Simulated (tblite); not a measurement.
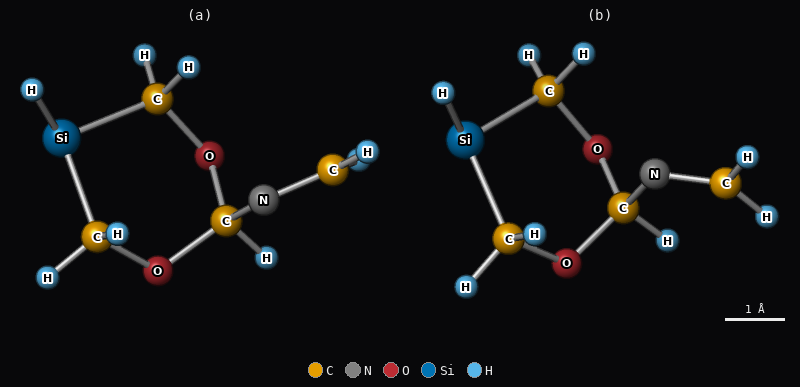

The structure of C₄H₈NO₂Si (multiplicity 2) before (left) and after (right) a relaxation, at one scale.

A ball-and-stick model, seen at a tilt.

Method: tblite, GFN2-xTB geometry optimisation, gas phase. 

Question: Describe what moved and what it gained.

Answer: The largest move after the best rigid fit is that of an H atom, 1.13 Å. Largest moves by element: H 1.13 Å, N 0.54 Å, C 0.32 Å, O 0.30 Å, Si 0.16 Å. Near-neighbour distances that change, for instance: C–O 1.446 → 1.389 Å, C–N 1.295 → 1.249 Å, C–Si 1.882 → 1.914 Å, C–H 1.101 → 1.081 Å. Among the angles between lasting bonds that change: C–N–C 112.8° → 120.1°, Si–C–O 116.0° → 109.9°, Si–C–H 108.5° → 114.5°. Among other motions, torsion angles change about C–N by about 50°. The energy falls by 45.5 kJ/mol in 94 geometry steps.

Cost: the GFN2-xTB geometry optimisation behind this (16 atoms in its input) took 0.57 s of wall time on one thread of Arm Neoverse V2, with a peak memory of 0.18 GiB. The host was shared with other jobs, which can slow a run.
